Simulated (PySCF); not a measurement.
Excited-state calculation, with input and output: C6H4BrF

- system: C6H4BrF (3-bromo-1-fluorobenzene), SMILES Fc1cccc(Br)c1
- method: TDDFT PBE0/def2-SVPD, vertical, gas phase, core orbitals frozen in the response (PySCF 2.14.0)

The geometry comes from this level: PBE0-D3(BJ)/def2-SVP.

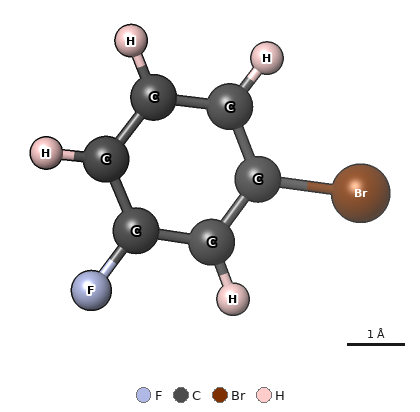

**Figure 1.** The structure as given in the input (ball-and-stick view, seen at a tilt). Bond lengths as drawn: Br–C 1.89 Å, C–C 1.39 Å, C–F 1.33 Å and C–H 1.09 Å.

### The input
```
{"job": {"kind": "uv", "xc": "PBE0", "basis": "def2-SVPD", "dynamic": true, "nstates": 6, "ntriplets": 0}, "charge": 0, "multiplicity": 1}
F     -2.244016    -1.889510     0.639464
C     -1.222034    -1.091006     0.344939
C      0.062021    -1.620333     0.293049
C      1.119317    -0.768264    -0.017591
C      0.901820     0.584868    -0.272327
C     -0.400021     1.081153    -0.211346
Br    -0.720217     2.907802    -0.552153
C     -1.477145     0.253088     0.097923
H      0.214025    -2.681667     0.494711
H      2.135729    -1.165705    -0.063239
H      1.730981     1.249948    -0.516082
H     -2.498269     0.631699     0.148834
```

The first line tells a small driver script what to run in PySCF; the rest is the geometry in Å.

Hardware: 1 CPU thread, shared host.

Launched with:
```bash
OMP_NUM_THREADS=1 python <driver script> task.json out
```

### What the program printed
```
coarse grid: 53600 points
cycle   1  E = -2903.7984832476  dE =  2.580e-01  |g| = 4.587e-01  |ddm| = 1.090e+01
cycle   2  E = -2903.7730355985  dE =  2.545e-02  |g| = 5.874e-01  |ddm| = 2.222e+00
cycle   3  E = -2903.8396166712  dE = -6.658e-02  |g| = 8.396e-02  |ddm| = 1.040e+00
cycle   4  E = -2903.8410313553  dE = -1.415e-03  |g| = 4.150e-02  |ddm| = 3.741e-01
cycle   5  E = -2903.8414953585  dE = -4.640e-04  |g| = 9.391e-03  |ddm| = 1.389e-01
cycle   6  E = -2903.8415138016  dE = -1.844e-05  |g| = 3.875e-03  |ddm| = 3.687e-02
cycle   7  E = -2903.8415174795  dE = -3.678e-06  |g| = 9.614e-04  |ddm| = 1.180e-02
final grid: 113416 points
cycle   8  E = -2903.8415473913  dE =  4.652e-07  |g| = 1.657e-03  |ddm| = 1.566e-02
cycle   9  E = -2903.8415454663  dE =  1.925e-06  |g| = 3.084e-03  |ddm| = 1.396e-02
cycle  10  E = -2903.8415481478  dE = -2.682e-06  |g| = 2.066e-04  |ddm| = 8.863e-03
cycle  11  E = -2903.8415481568  dE = -8.967e-09  |g| = 3.458e-05  |ddm| = 5.031e-04
cycle  12  E = -2903.8415481571  dE = -2.929e-10  |g| = 7.157e-06  |ddm| = 1.206e-04
```

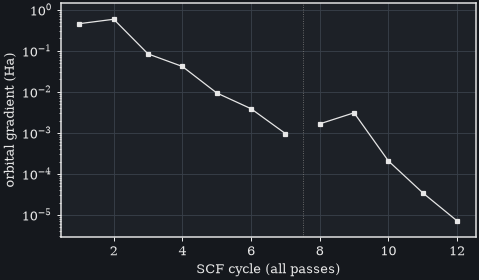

**Figure 2.** Convergence of the self-consistent field: orbital gradient against the SCF cycle. The dotted line marks the change from a coarse to the final integration grid. The first 7 cycles use a coarse grid, the final grid takes over at cycle 8, and the field converges after 12 cycles in all.

```
converged SCF energy = -2903.8415481571

Static polarisability (au): isotropic 90.437, principal 55.380 92.635 123.296

Singlet excitations
state   eV       nm        f      main configurations
  1   5.2004    238.4   0.01896   H->L 0.45, H->L+1 0.23, H-1->L 0.16
  2   5.6404    219.8   0.00027   H->L+2 0.96
  3   5.7524    215.5   0.12435   H->L 0.39, H->L+1 0.33, H-1->L 0.24
  4   6.2460    198.5   0.00020   H-1->L+2 0.97
  5   6.3431    195.5   0.00014   H-2->L 0.96
  6   6.4363    192.6   0.19519   H-1->L 0.46, H->L+1 0.38
```

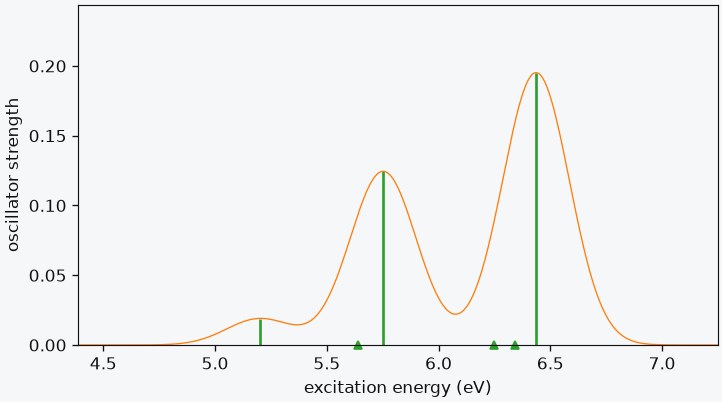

**Figure 3.** Computed excitations as sticks (degenerate states added up, dark ones marked on the axis), with a Gaussian envelope of 0.35 eV full width at half maximum, scaled to the tallest. Of the 6 states the lowest lies at 5.20 eV (f = 0.019); the strongest line is at 6.44 eV, or 193 nm (f = 0.195).

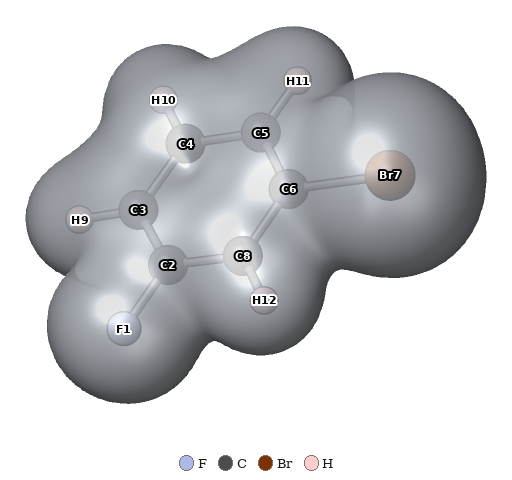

**Figure 4.** Isosurface of the electron density at 0.05 e/Å³ (grey), seen at a tilt. At this value the surface is in one piece. On the grid the lowest density along these lines, outside the cores, is 1.8 e/Å³ (C–F, 1.33 Å), 2.1 e/Å³ (C–C, 1.39 Å), 1.1 e/Å³ (C–Br, 1.89 Å) and 1.9 e/Å³ (C–H, 1.09 Å).

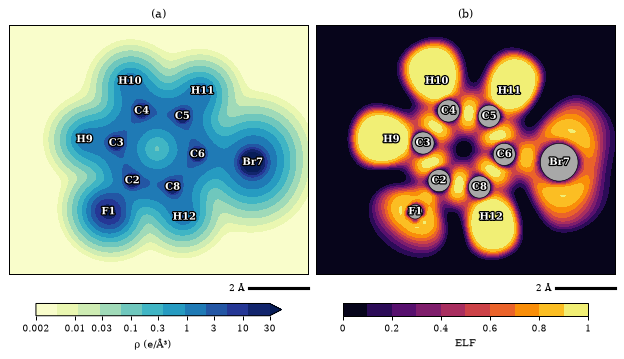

**Figure 5.** (a) total electron density; (b) ELF on the molecular plane. Grey discs, where drawn, cover atomic cores. The section cuts through F, C, Br and H sites.

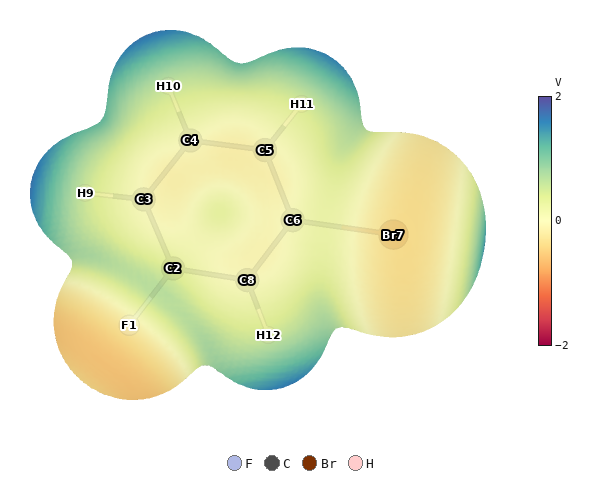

**Figure 6.** The electrostatic potential painted on the density surface at 0.004 e/bohr³, seen face on; the colour scale runs from red (negative) to blue (positive). Its dipole moment is 1.57 D.

### Summary

| quantity | value |
| --- | --- |
| outcome | converged |
| total energy | −2903.841548 hartree |
| HOMO | −7.30 eV |
| LUMO | −0.98 eV |
| dipole moment | 1.57 D |
| mean polarisability | 90.44 a.u. |
| lowest excitation | 5.20 eV |
| wall time | 2 min |
| peak memory | 0.88 GiB |

### Notes

Spin–orbit coupling is left out, which matters for the heavy atoms.

Hardware used: one thread of Intel Xeon at 2.5 GHz. The machine was shared with other jobs.
